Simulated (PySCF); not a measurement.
# NMR shielding calculation of C$_{4}$H$_{8}$OSi

The run: NMR shielding calculation of C$_{4}$H$_{8}$OSi. Method and program: GIAO PBE0/3-21G NMR shielding, non-relativistic, gas phase (PySCF 2.14.0).

The geometry comes from this level: GFN2-xTB. It belongs to a series of runs on one base structure; here: PBE0/3-21G; level_shift 0.2; guess atom. Figures and captions count atoms from 1; the log counts them from 0 in places.

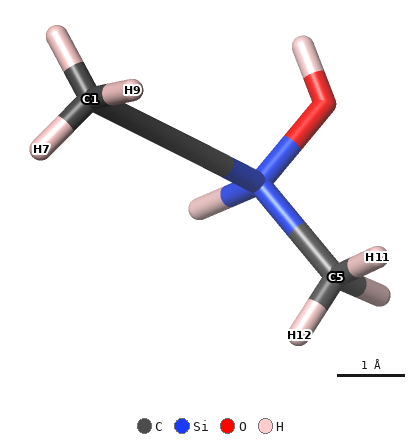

*The structure as given in the input (stick view, seen at a tilt; atoms are numbered from 1 in the order of the input).*

Bond lengths as drawn: C–C 1.20 to 1.45 Å, C–H 1.09 Å, C–Si 1.85 to 1.89 Å, H–O 0.95 Å, H–Si 1.47 Å and O–Si 1.63 Å.

**Input file**
```
{"job": {"kind": "nmr", "xc": "PBE0", "basis": "3-21G", "pop": false, "scf": {"level_shift": 0.2, "guess": "atom"}}, "charge": 0, "multiplicity": 1}
C      3.119445     0.134388     0.142052
C      1.692343    -0.104394     0.139948
C      0.503470    -0.300201     0.140475
Si    -1.328165    -0.579454     0.137022
C     -2.250545     1.065570     0.289052
O     -1.793784    -1.432729     1.449373
H      3.423494     0.578102    -0.806103
H      3.657895    -0.803204     0.282181
H      3.380795     0.816505     0.951285
H     -1.674677    -1.313969    -1.087770
H     -1.953650     1.605195     1.183320
H     -2.049579     1.704317    -0.565435
H     -3.322989     0.905139     0.341111
H     -1.404733    -2.275739     1.661347
```

The first line tells a small driver script what to run in PySCF; the rest is the geometry in Å.

Launch command:
```bash
OMP_NUM_THREADS=1 python <driver script> task.json out
```

**The program's output**
```
final grid: 110944 points
cycle   1  E = -518.5696561518  dE =  1.293e+00  |g| = 9.086e-01  |ddm| = 3.703e+00
cycle   2  E = -518.6534596415  dE = -8.380e-02  |g| = 7.369e-01  |ddm| = 1.507e+00
cycle   3  E = -518.7465794118  dE = -9.312e-02  |g| = 1.181e-01  |ddm| = 4.669e-01
cycle   4  E = -518.7505332797  dE = -3.954e-03  |g| = 1.849e-02  |ddm| = 1.412e-01
cycle   5  E = -518.7506205277  dE = -8.725e-05  |g| = 5.586e-03  |ddm| = 3.303e-02
cycle   6  E = -518.7506288878  dE = -8.360e-06  |g| = 1.995e-03  |ddm| = 8.228e-03
cycle   7  E = -518.7506297309  dE = -8.431e-07  |g| = 8.000e-04  |ddm| = 2.352e-03
cycle   8  E = -518.7506298880  dE = -1.571e-07  |g| = 1.007e-04  |ddm| = 9.008e-04
cycle   9  E = -518.7506298951  dE = -7.081e-09  |g| = 3.293e-05  |ddm| = 2.996e-04
cycle  10  E = -518.7506298960  dE = -9.607e-10  |g| = 1.175e-05  |ddm| = 8.895e-05
level shift removed, Fock matrix diagonalised once more
converged SCF energy = -518.7506298960

GIAO shielding tensors (ppm)
atom      isotropic    diamagn.    paramagn.     s11        s22        s33       span
  0 C      201.443     246.375     -44.932    193.334    193.731    217.263     23.929
  1 C      112.850     270.972    -158.122     34.805     37.592    266.154    231.349
  2 C      132.809     281.974    -149.164     60.800     63.381    274.247    213.447
  3 Si     520.742     877.831    -357.089    450.944    535.689    575.593    124.649
  4 C      208.103     254.801     -46.698    199.314    210.862    214.133     14.820
  5 O      345.905     390.049     -44.143    289.924    352.100    395.692    105.768
  6 H       31.255      29.155       2.100     26.321     29.381     38.063     11.742
  7 H       31.288      29.299       1.989     26.318     29.368     38.177     11.860
  8 H       31.234      29.218       2.016     26.179     29.382     38.140     11.961
  9 H       27.785      29.280      -1.495     23.787     25.389     34.179     10.393
 10 H       32.542      31.181       1.361     28.310     30.219     39.096     10.786
 11 H       33.246      31.288       1.958     28.782     30.611     40.345     11.563
 12 H       32.763      30.070       2.693     28.017     29.872     40.399     12.382
 13 H       32.767      29.364       3.403     24.712     27.683     45.905     21.193
```

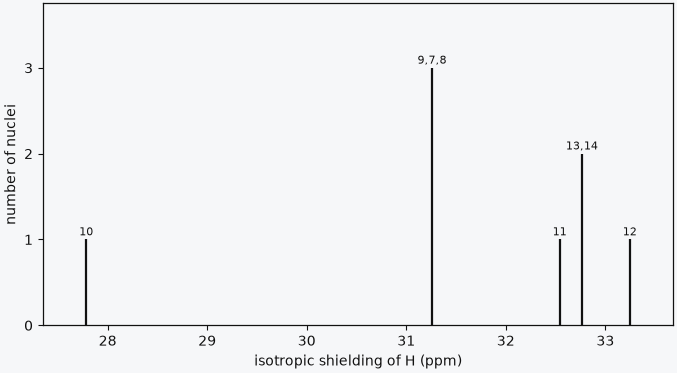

*Isotropic shieldings of the hydrogen nuclei in this fixed geometry, labelled by atom number; shielding grows to the right, so chemical shift grows to the left.*

The least shielded is H10 (27.8 ppm), the most shielded H12 (33.2 ppm).

**Results in brief**

```json
{"quantity": "outcome", "value": "converged"}
{"quantity": "total energy", "value": "−518.750630 hartree"}
{"quantity": "HOMO", "value": "−7.46 eV"}
{"quantity": "LUMO", "value": "0.64 eV"}
{"quantity": "dipole moment", "value": "2.15 D"}
{"quantity": "isotropic shielding, C", "value": "112.9 to 208.1 ppm"}
{"quantity": "isotropic shielding, Si", "value": "520.7 ppm"}
{"quantity": "isotropic shielding, O", "value": "345.9 ppm"}
{"quantity": "isotropic shielding, H", "value": "27.8 to 33.2 ppm"}
{"quantity": "hardware", "value": "1 CPU thread, shared host"}
{"quantity": "wall time", "value": "7.2 s"}
{"quantity": "peak memory", "value": "0.46 GiB"}
```

**Remarks**

Settings chosen away from the usual ones: PBE0/3-21G; level_shift 0.2; guess atom.

Hardware: one thread of Arm Neoverse N1. The machine was shared with other jobs.
